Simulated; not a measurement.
# H on Ti(0001): the two faces of one slab

A Ti(0001) slab of 4 atomic planes with 0.25 of a monolayer of H on its upper face alone (a = 2.940 Å in the plane for the 1 × 1 cell; the run's own cell, to which the k-points belong, is 2 × 2). Each panel weighs the states by their share in the outer region on that side and the vacuum beyond, unfolded onto the zone of the 1 × 1 surface cell. Taken from a PBE calculation by the program (a plane-wave cutoff of 420 eV and 6 × 6 × 1 k-points). Zero is the Fermi level.

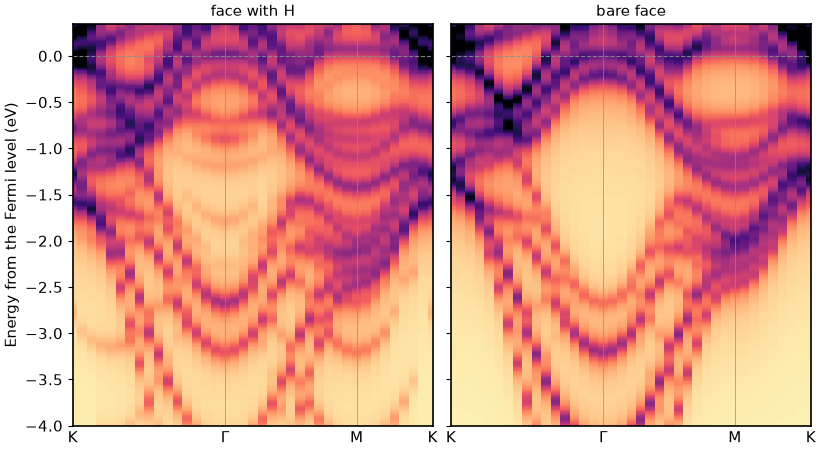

Some levels keep to one side. These, for example, have over 60 % of the weight in the outer layers of one face and under 10 % in those of the other:

| held by | point | energy (eV) | share there (%) | share at the other face (%) |
| --- | --- | --- | --- | --- |
| face with H | K | −0.03 | 94 | 3 |
| face with H | K | 0.25 | 84 | 3 |
| bare face | K | 0.09 | 97 | 1 |
| bare face | K | 0.27 | 88 | 0 |

For comparison, half of the levels shown have more than 24 % of their weight in the outer layers with H and more than 33 % in those of the other face. In so thin a slab bulk bands appear as separate lines too, which reach both faces. For this picture levels are drawn 160 meV wide (full width at half height); dark means much weight. Each panel has its own colour scale. Spin–orbit coupling is left out.

The run (SCF, states at listed k-points and DOS, PBE, Ti16H, 17 atoms, k-mesh 6×6×1, cutoff 420 eV) took 2.7 min on 4 threads of Arm Neoverse V1, shared host.
